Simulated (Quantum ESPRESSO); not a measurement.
# puckered GeS, 1 layer, stepped through strain along the second axis, part 4 of 7

What law, if any, do the results for puckered GeS, 1 layer follow against strain along the second axis?

Quantum ESPRESSO 7.5; plane-wave DFT, PBE, GBRV ultrasoft pseudopotentials.

So far. Step 2 (Relaxing cell and ions of the reference):  The last row is no step: it is a fresh SCF in the final cell with a new plane-wave basis, -0 meV from the row before. Step 3 (Relaxing the ions, -4 %): The relaxation lowers the energy by 1 meV an atom.

### 6. Bands along a path, -4 %

Bands along a path place the edges.

Input file m0.bands.in:

```
&control
  prefix = 'm0.bands'
  outdir = './out'
  pseudo_dir = './pseudo'
  calculation = 'bands'
/
&system
  ibrav = 0
  nat = 4
  ntyp = 2
  ecutwfc = 40
  ecutrho = 200
  occupations = 'smearing'
  smearing = 'fd'
  degauss = 0.002
  nbnd = 26
/
&electrons
  conv_thr = 1e-07
  mixing_beta = 0.4
  electron_maxstep = 120
  mixing_mode = 'plain'
/
ATOMIC_SPECIES
  Ge  72.6300  ge_pbe_v1.4.uspp.F.UPF
  S   32.0600  s_pbe_v1.4.uspp.F.UPF
CELL_PARAMETERS angstrom
  4.51461824500000 0.00000000000000 0.00000000000000
  0.00000000000000 3.49477729152000 0.00000000000000
  0.00000000000000 0.00000000000000 17.44000000000000
ATOMIC_POSITIONS crystal
  Ge  0.065899638500 0.000000000000 0.425642066900
  S   0.434100361500 0.500000000000 0.438991188700
  S   0.934100361500 0.000000000000 0.561008811300
  Ge  0.565899638500 0.500000000000 0.574357933100
K_POINTS crystal_b
5
  0.0000000000 0.0000000000 0.0000000000 12
  0.5000000000 0.0000000000 0.0000000000 12
  0.5000000000 0.5000000000 0.0000000000 12
  0.0000000000 0.5000000000 0.0000000000 12
  0.0000000000 0.0000000000 0.0000000000 1
```

The run is started by

```console
cp -r out/m0.scf.save out/m0.bands.save
cp out/m0.scf.xml out/m0.bands.xml
OMP_NUM_THREADS=1 mpirun -n 4 pw.x -nk 4 -in m0.bands.in > m0.bands.out
```

The program printed:

```text
[banner, memory and clock lines left out]
Program PWSCF v.7.5 starts

          URL

     Atomic positions and unit cell read from directory:
     ./out/m0.bands.save/

     Message from routine setup:
     using ibrav=0 with symmetry is DISCOURAGED, use correct ibrav instead

     G-vector sticks info

     bravais-lattice index     =            0
     lattice parameter (alat)  =       8.5314  a.u.
     unit-cell volume          =    1856.8791 (a.u.)^3
     number of atoms/cell      =            4
     number of atomic types    =            2
     number of electrons       =        40.00
     number of Kohn-Sham states=           26
     kinetic-energy cutoff     =      40.0000  Ry
     charge density cutoff     =     200.0000  Ry
     Exchange-correlation=  SLA  PW   PBX  PBC
                           (   1   4   3   4   0   0   0)

     celldm(1)=   8.531392  celldm(2)=   0.000000  celldm(3)=   0.000000
     celldm(4)=   0.000000  celldm(5)=   0.000000  celldm(6)=   0.000000

     crystal axes: (cart. coord. in units of alat)
               a(1) = (   1.000000   0.000000   0.000000 )
               a(2) = (   0.000000   0.774103   0.000000 )
               a(3) = (   0.000000   0.000000   3.863007 )

     reciprocal axes: (cart. coord. in units 2 pi/alat)
               b(1) = (  1.000000  0.000000  0.000000 )
               b(2) = (  0.000000  1.291819  0.000000 )
               b(3) = (  0.000000  0.000000  0.258866 )

     PseudoPot. # 1 for Ge read from file:
     ./pseudo/ge_pbe_v1.4.uspp.F.UPF
     Pseudo is Ultrasoft + core correction, Zval = 14.0
     Generated by new atomic code, or converted to UPF format
     Using radial grid of  873 points,  6 beta functions with:
                l(1) =   0
                l(2) =   0
                l(3) =   1
                l(4) =   1
                l(5) =   2
                l(6) =   2
     Q(r) pseudized with  8 coefficients,  rinner =    1.400   1.400   1.400
                                                       1.400   1.400

     PseudoPot. # 2 for S  read from file:
     ./pseudo/s_pbe_v1.4.uspp.F.UPF
     Pseudo is Ultrasoft + core correction, Zval =  6.0
     Generated by new atomic code, or converted to UPF format
     Using radial grid of  907 points,  6 beta functions with:
                l(1) =   0
                l(2) =   0
                l(3) =   1
                l(4) =   1
                l(5) =   2
                l(6) =   2
     Q(r) pseudized with  8 coefficients,  rinner =    1.300   1.300   1.300
                                                       1.300   1.300

     atomic species   valence    mass     pseudopotential
     Ge               14.00    72.63000     Ge( 1.00)
     S                 6.00    32.06000     S ( 1.00)

      4 Sym. Ops. (no inversion) found ( 2 have fractional translation)

   Cartesian axes

     site n.     atom                  positions (alat units)
         1        Ge     tau(   1) = (   0.0658996   0.0000000   1.6442581  )
         2        S      tau(   2) = (   0.4341004   0.3870513   1.6958259  )
         3        S      tau(   3) = (   0.9341004   0.0000000   2.1671807  )
         4        Ge     tau(   4) = (   0.5658996   0.3870513   2.2187485  )

     number of k points=    49  Fermi-Dirac smearing, width (Ry)=  0.0020
                       cart. coord. in units 2pi/alat
        k(    1) = (   0.0000000   0.0000000   0.0000000), wk =   0.0408163
        k(    2) = (   0.0416667   0.0000000   0.0000000), wk =   0.0408163
        k(    3) = (   0.0833333   0.0000000   0.0000000), wk =   0.0408163
        k(    4) = (   0.1250000   0.0000000   0.0000000), wk =   0.0408163
        k(    5) = (   0.1666667   0.0000000   0.0000000), wk =   0.0408163
        k(    6) = (   0.2083333   0.0000000   0.0000000), wk =   0.0408163
        k(    7) = (   0.2500000   0.0000000   0.0000000), wk =   0.0408163
        k(    8) = (   0.2916667   0.0000000   0.0000000), wk =   0.0408163
        k(    9) = (   0.3333333   0.0000000   0.0000000), wk =   0.0408163
        k(   10) = (   0.3750000   0.0000000   0.0000000), wk =   0.0408163
        k(   11) = (   0.4166667   0.0000000   0.0000000), wk =   0.0408163
        k(   12) = (   0.4583333   0.0000000   0.0000000), wk =   0.0408163
        k(   13) = (   0.5000000   0.0000000   0.0000000), wk =   0.0408163
        k(   14) = (   0.5000000   0.0538258   0.0000000), wk =   0.0408163
        k(   15) = (   0.5000000   0.1076515   0.0000000), wk =   0.0408163
        k(   16) = (   0.5000000   0.1614773   0.0000000), wk =   0.0408163
        k(   17) = (   0.5000000   0.2153031   0.0000000), wk =   0.0408163
        k(   18) = (   0.5000000   0.2691289   0.0000000), wk =   0.0408163
        k(   19) = (   0.5000000   0.3229546   0.0000000), wk =   0.0408163
        k(   20) = (   0.5000000   0.3767804   0.0000000), wk =   0.0408163
        k(   21) = (   0.5000000   0.4306062   0.0000000), wk =   0.0408163
        k(   22) = (   0.5000000   0.4844320   0.0000000), wk =   0.0408163
        k(   23) = (   0.5000000   0.5382577   0.0000000), wk =   0.0408163
        k(   24) = (   0.5000000   0.5920835   0.0000000), wk =   0.0408163
        k(   25) = (   0.5000000   0.6459093   0.0000000), wk =   0.0408163
        k(   26) = (   0.4583333   0.6459093   0.0000000), wk =   0.0408163
        k(   27) = (   0.4166667   0.6459093   0.0000000), wk =   0.0408163
        k(   28) = (   0.3750000   0.6459093   0.0000000), wk =   0.0408163
        k(   29) = (   0.3333333   0.6459093   0.0000000), wk =   0.0408163
        k(   30) = (   0.2916667   0.6459093   0.0000000), wk =   0.0408163
        k(   31) = (   0.2500000   0.6459093   0.0000000), wk =   0.0408163
        k(   32) = (   0.2083333   0.6459093   0.0000000), wk =   0.0408163
        k(   33) = (   0.1666667   0.6459093   0.0000000), wk =   0.0408163
        k(   34) = (   0.1250000   0.6459093   0.0000000), wk =   0.0408163
        k(   35) = (   0.0833333   0.6459093   0.0000000), wk =   0.0408163
        k(   36) = (   0.0416667   0.6459093   0.0000000), wk =   0.0408163
        k(   37) = (   0.0000000   0.6459093   0.0000000), wk =   0.0408163
        k(   38) = (   0.0000000   0.5920835   0.0000000), wk =   0.0408163
        k(   39) = (   0.0000000   0.5382577   0.0000000), wk =   0.0408163
        k(   40) = (   0.0000000   0.4844320   0.0000000), wk =   0.0408163
        k(   41) = (   0.0000000   0.4306062   0.0000000), wk =   0.0408163
        k(   42) = (   0.0000000   0.3767804   0.0000000), wk =   0.0408163
        k(   43) = (   0.0000000   0.3229546   0.0000000), wk =   0.0408163
        k(   44) = (   0.0000000   0.2691289   0.0000000), wk =   0.0408163
[...]
4.8404   4.8404

          k = 0.5000 0.5921 0.0000 (  7928 PWs)   bands (ev):

   -25.4706 -25.4706 -25.4514 -25.4514 -25.4226 -25.4226 -25.4173 -25.4173
   -25.3917 -25.3917 -13.6578 -13.6578  -9.0137  -9.0137  -5.6842  -5.6842
    -4.9606  -4.9606  -2.5165  -2.5165   2.1347   2.1347   3.1429   3.1429
     4.7748   4.7748

          k = 0.5000 0.6459 0.0000 (  7924 PWs)   bands (ev):

   -25.4707 -25.4707 -25.4512 -25.4512 -25.4227 -25.4227 -25.4173 -25.4173
   -25.3916 -25.3916 -13.6352 -13.6352  -9.0349  -9.0349  -5.5897  -5.5897
    -5.1026  -5.1026  -2.5090  -2.5090   2.1265   2.1265   3.1765   3.1765
     4.7449   4.7449

          k = 0.4583 0.6459 0.0000 (  7924 PWs)   bands (ev):

   -25.4707 -25.4707 -25.4512 -25.4512 -25.4227 -25.4227 -25.4173 -25.4173
   -25.3916 -25.3916 -13.6383 -13.6383  -9.0375  -9.0375  -5.5931  -5.5931
    -5.0659  -5.0659  -2.5088  -2.5088   2.1157   2.1157   3.1222   3.1222
     4.7286   4.7286

          k = 0.4167 0.6459 0.0000 (  7910 PWs)   bands (ev):

   -25.4707 -25.4707 -25.4511 -25.4511 -25.4227 -25.4227 -25.4174 -25.4174
   -25.3916 -25.3916 -13.6476 -13.6476  -9.0452  -9.0452  -5.5936  -5.5936
    -4.9670  -4.9670  -2.5075  -2.5075   2.0736   2.0736   2.9832   2.9832
     4.6633   4.6633

          k = 0.3750 0.6459 0.0000 (  7886 PWs)   bands (ev):

   -25.4706 -25.4706 -25.4511 -25.4511 -25.4226 -25.4226 -25.4175 -25.4175
   -25.3916 -25.3916 -13.6621 -13.6621  -9.0580  -9.0580  -5.5753  -5.5753
    -4.8258  -4.8258  -2.5038  -2.5038   1.9701   1.9701   2.8216   2.8216
     4.5110   4.5110

          k = 0.3333 0.6459 0.0000 (  7892 PWs)   bands (ev):

   -25.4704 -25.4704 -25.4511 -25.4511 -25.4226 -25.4226 -25.4177 -25.4177
   -25.3916 -25.3916 -13.6808 -13.6808  -9.0753  -9.0753  -5.5290  -5.5290
    -4.6588  -4.6588  -2.4954  -2.4954   1.7738   1.7738   2.7020   2.7020
     4.2440   4.2440

          k = 0.2917 0.6459 0.0000 (  7920 PWs)   bands (ev):

   -25.4703 -25.4703 -25.4510 -25.4510 -25.4225 -25.4225 -25.4179 -25.4179
   -25.3916 -25.3916 -13.7023 -13.7023  -9.0965  -9.0965  -5.4522  -5.4522
    -4.4790  -4.4790  -2.4803  -2.4803   1.4966   1.4966   2.6403   2.6403
     3.8788   3.8788

          k = 0.2500 0.6459 0.0000 (  7936 PWs)   bands (ev):

   -25.4701 -25.4701 -25.4510 -25.4510 -25.4224 -25.4224 -25.4182 -25.4182
   -25.3916 -25.3916 -13.7250 -13.7250  -9.1201  -9.1201  -5.3479  -5.3479
    -4.2975  -4.2975  -2.4576  -2.4576   1.1863   1.1863   2.6135   2.6135
     3.4571   3.4571

          k = 0.2083 0.6459 0.0000 (  7948 PWs)   bands (ev):

   -25.4699 -25.4699 -25.4509 -25.4509 -25.4223 -25.4223 -25.4185 -25.4185
   -25.3916 -25.3916 -13.7474 -13.7474  -9.1443  -9.1443  -5.2228  -5.2228
    -4.1237  -4.1237  -2.4300  -2.4300   0.8881   0.8881   2.6006   2.6006
     3.0153   3.0153

          k = 0.1667 0.6459 0.0000 (  7944 PWs)   bands (ev):

   -25.4698 -25.4698 -25.4509 -25.4509 -25.4222 -25.4222 -25.4188 -25.4188
   -25.3916 -25.3916 -13.7679 -13.7679  -9.1674  -9.1674  -5.0878  -5.0878
    -3.9651  -3.9651  -2.4050  -2.4050   0.6383   0.6383   2.5608   2.5608
     2.6105   2.6105

          k = 0.1250 0.6459 0.0000 (  7948 PWs)   bands (ev):

   -25.4696 -25.4696 -25.4508 -25.4508 -25.4220 -25.4220 -25.4190 -25.4190
   -25.3916 -25.3916 -13.7852 -13.7852  -9.1875  -9.1875  -4.9569  -4.9569
    -3.8267  -3.8267  -2.3939  -2.3939   0.4653   0.4653   2.1673   2.1673
     2.5892   2.5892

          k = 0.0833 0.6459 0.0000 (  7948 PWs)   bands (ev):

   -25.4695 -25.4695 -25.4508 -25.4508 -25.4219 -25.4219 -25.4192 -25.4192
   -25.3916 -25.3916 -13.7984 -13.7984  -9.2030  -9.2030  -4.8465  -4.8465
    -3.7134  -3.7134  -2.4036  -2.4036   0.3826   0.3826   1.8149   1.8149
     2.5831   2.5831

          k = 0.0417 0.6459 0.0000 (  7934 PWs)   bands (ev):

   -25.4695 -25.4695 -25.4508 -25.4508 -25.4218 -25.4218 -25.4194 -25.4194
   -25.3916 -25.3916 -13.8067 -13.8067  -9.2128  -9.2128  -4.7725  -4.7725
    -3.6348  -3.6348  -2.4252  -2.4252   0.3724   0.3724   1.5589   1.5589
     2.5792   2.5792

          k = 0.0000 0.6459 0.0000 (  7918 PWs)   bands (ev):

   -25.4694 -25.4694 -25.4508 -25.4508 -25.4218 -25.4218 -25.4194 -25.4194
   -25.3916 -25.3916 -13.8095 -13.8095  -9.2162  -9.2162  -4.7465  -4.7465
    -3.6058  -3.6058  -2.4367  -2.4367   0.3815   0.3815   1.4608   1.4608
     2.5777   2.5777

          k = 0.0000 0.5921 0.0000 (  7920 PWs)   bands (ev):

   -25.4694 -25.4692 -25.4515 -25.4506 -25.4219 -25.4215 -25.4198 -25.4190
   -25.3921 -25.3914 -13.9979 -13.6536  -9.3940  -8.9706  -4.8345  -4.7115
    -3.6560  -3.5871  -2.4495  -2.3792   0.2552   0.5681   1.3266   1.7190
     2.2553   2.9052

          k = 0.0000 0.5383 0.0000 (  7922 PWs)   bands (ev):

   -25.4690 -25.4686 -25.4527 -25.4509 -25.4218 -25.4209 -25.4202 -25.4187
   -25.3929 -25.3914 -14.2052 -13.5425  -9.4957  -8.6703  -4.9418  -4.7484
    -3.7542  -3.5780  -2.4366  -2.2728   0.1854   0.8171   1.3436   1.9271
     2.0924   3.2187

          k = 0.0000 0.4844 0.0000 (  7944 PWs)   bands (ev):

   -25.4684 -25.4677 -25.4541 -25.4518 -25.4220 -25.4202 -25.4201 -25.4183
   -25.3938 -25.3916 -14.4188 -13.4830  -9.5213  -8.3304  -5.0368  -4.8482
    -3.8936  -3.5730  -2.4199  -2.1328   0.1883   1.1019   1.5068   1.6817
     2.4938   3.4913

          k = 0.0000 0.4306 0.0000 (  7949 PWs)   bands (ev):

   -25.4677 -25.4666 -25.4558 -25.4532 -25.4224 -25.4197 -25.4192 -25.4180
   -25.3949 -25.3919 -14.6285 -13.4730  -9.4824  -7.9673  -5.0952  -4.9858
    -4.0547  -3.5725  -2.4209  -1.9815   0.2923   1.2189   1.6674   1.7841
     2.9499   3.6777

          k = 0.0000 0.3768 0.0000 (  7965 PWs)   bands (ev):

   -25.4673 -25.4653 -25.4573 -25.4550 -25.4229 -25.4190 -25.4183 -25.4174
   -25.3960 -25.3923 -14.8263 -13.5029  -9.4000  -7.5991  -5.1380  -5.1010
    -4.2171  -3.5667  -2.4524  -1.8375   0.5116   1.0446   2.0029   2.1343
     3.4281   3.7202

          k = 0.0000 0.3230 0.0000 (  7945 PWs)   bands (ev):

   -25.4674 -25.4639 -25.4582 -25.4570 -25.4235 -25.4182 -25.4180 -25.4163
   -25.3971 -25.3928 -15.0066 -13.5589  -9.2987  -7.2461  -5.2884  -5.0499
    -4.3607  -3.5383  -2.5113  -1.7129   0.8350   0.8454   2.3936   2.5104
     3.6330   3.8903

          k = 0.0000 0.2691 0.0000 (  7959 PWs)   bands (ev):

   -25.4684 -25.4626 -25.4591 -25.4583 -25.4241 -25.4178 -25.4173 -25.4150
   -25.3982 -25.3932 -15.1648 -13.6273  -9.2002  -6.9295  -5.4265  -4.9628
    -4.4533  -3.4716  -2.5828  -1.6132   0.6687   1.2346   2.7279   2.8455
     3.5138   4.1524

          k = 0.0000 0.2153 0.0000 (  7939 PWs)   bands (ev):

   -25.4699 -25.4622 -25.4603 -25.4578 -25.4247 -25.4177 -25.4165 -25.4137
   -25.3991 -25.3937 -15.2979 -13.6965  -9.1180  -6.6680  -5.5457  -4.9105
    -4.4291  -3.3631  -2.6478  -1.5390   0.5220   1.6733   2.8553   3.0314
     3.4501   4.0101

          k = 0.0000 0.1615 0.0000 (  7937 PWs)   bands (ev):

   -25.4714 -25.4636 -25.4597 -25.4571 -25.4251 -25.4176 -25.4157 -25.4127
   -25.3998 -25.3940 -15.4034 -13.7580  -9.0575  -6.4720  -5.6415  -4.9337
    -4.2693  -3.2323  -2.6851  -1.4880   0.4075   2.1009   2.6632   3.0320
     3.4338   3.8752

          k = 0.0000 0.1077 0.0000 (  7945 PWs)   bands (ev):

   -25.4727 -25.4650 -25.4589 -25.4564 -25.4255 -25.4176 -25.4151 -25.4118
   -25.4004 -25.3943 -15.4799 -13.8057  -9.0181  -6.3414  -5.7112  -4.9796
    -4.0652  -3.1258  -2.6721  -1.4560   0.3258   2.3231   2.4315   2.9844
     3.3921   3.7759

          k = 0.0000 0.0538 0.0000 (  7959 PWs)   bands (ev):

   -25.4736 -25.4659 -25.4584 -25.4560 -25.4257 -25.4176 -25.4148 -25.4113
   -25.4007 -25.3944 -15.5262 -13.8358  -8.9964  -6.2686  -5.7532  -5.0140
    -3.9023  -3.0760  -2.6198  -1.4390   0.2768   2.0456   2.5599   2.9696
     3.4118   3.7158

          k = 0.0000 0.0000 0.0000 (  7959 PWs)   bands (ev):

   -25.4739 -25.4662 -25.4582 -25.4558 -25.4258 -25.4176 -25.4147 -25.4111
   -25.4008 -25.3945 -15.5417 -13.8461  -8.9896  -6.2454  -5.7673  -5.0263
    -3.8401  -3.0647  -2.5907  -1.4337   0.2605   1.9414   2.5678   2.9678
     3.4569   3.6957

     XML data file, pseudopotentials, collected wavefunctions

                                        0.00s GPU  (     591 calls)
```

Run time: 39 s. Hardware: 4 MPI ranks of Arm Neoverse V1, shared host; peak memory 0.39 GiB; 2.6 min of CPU time.

Read from the output:

| Item | Value |
| --- | --- |
| conduction bottom, on the run's zero | 0.1854 eV |
| gap by band count | 1.510 eV |

Band numbers count within the set of bands kept for display. The electronic bands at the labelled points (eV, zero at the highest filled level of the SCF mesh; v1 is the highest filled band, c1 the lowest empty one):

```csv
point,v4,v3,v2,v1,c1,c2,c3,c4
Γ,-2.52,-1.74,-1.27,-0.11,1.59,3.27,3.89,4.29
X,-1.73,-1.73,-0.33,-0.33,2.67,2.67,3.61,3.61
S,-3.78,-3.78,-1.18,-1.18,3.45,3.45,4.50,4.50
Y,-2.28,-2.28,-1.11,-1.11,1.71,1.71,2.79,2.79
Γ,-2.52,-1.74,-1.27,-0.11,1.59,3.27,3.89,4.29
```

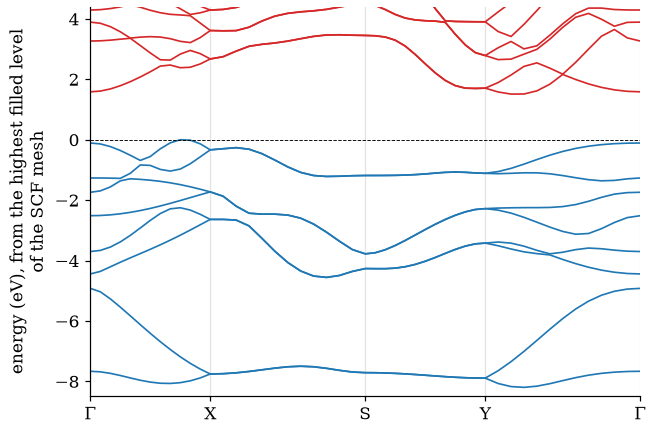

Electronic bands along the path; lines of filled and empty bands in two colours.

Along this path the valence top lies near X and the conduction bottom near Y.

(Part 4 of 7 ends here.)

[Logs are printed without paths, hosts, clocks, repeated set-up lines and the standing remarks that a program may print on its own settings, such as how far it seeks lower states.]

[Hosts, paths, dates, database ids (printed as entryN), source tags and the programs' standing remarks are cut or masked in the printed files.]

[Maps of the electrostatic potential energy from the unnamed code leave out the sawtooth potential of an applied field or a dipole correction, so their vacuum need not be flat; planar profiles and work functions include it.]
